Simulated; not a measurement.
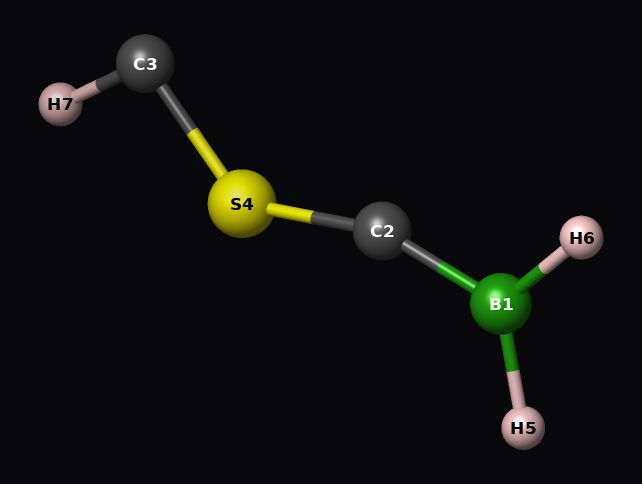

Numbered structure. The computed structure is the end point of a PBE-D4/def2-SVP optimisation. No frequency run is at hand to confirm it as a minimum.

Which atoms are bonded, and how long are the bonds?

```json
{"bond": "B1–C2", "length (Å)": "1.441"}
{"bond": "B1–H5", "length (Å)": "1.220"}
{"bond": "B1–H6", "length (Å)": "1.223"}
{"bond": "C2–S4", "length (Å)": "1.600"}
{"bond": "C3–S4", "length (Å)": "1.642"}
{"bond": "C3–H7", "length (Å)": "1.121"}
```

The run behind this (7 atoms in its input) took 13 s on 2 threads of Arm Neoverse V2. The host was shared, and the program was a development build.
